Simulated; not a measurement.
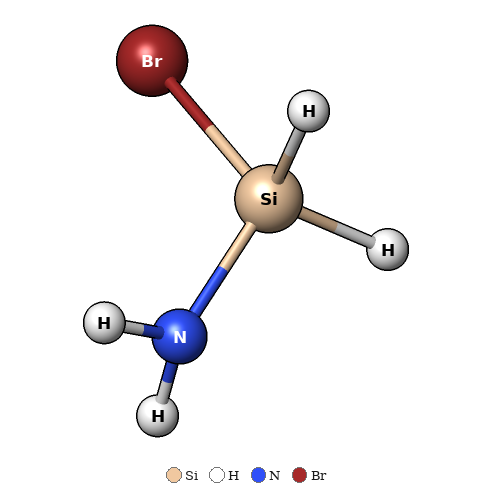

Sticks follow a distance rule. Harmonic vibrations computed with RKS PBE0-D4/def2-TZVP at a stationary point of the same level.

Q: How many imaginary frequencies does it have?

A: A minimum: no imaginary frequency, and the lowest mode lies at 203 cm⁻¹.

Q: How many vibrational modes are there, and where do they lie?

A: 15 modes: 203, 239, 397, 461, 522, 740, 871, 881, 913, 935, 1585, 2257, 2271, 3599, 3692 cm⁻¹.

The PBE0-D4/def2-TZVP vibrational analysis behind this (7 atoms in its input) took 2 min of wall time on 4 threads of Intel Xeon at 2.5 GHz. The host was shared, so the time is rough. The program was a development build.
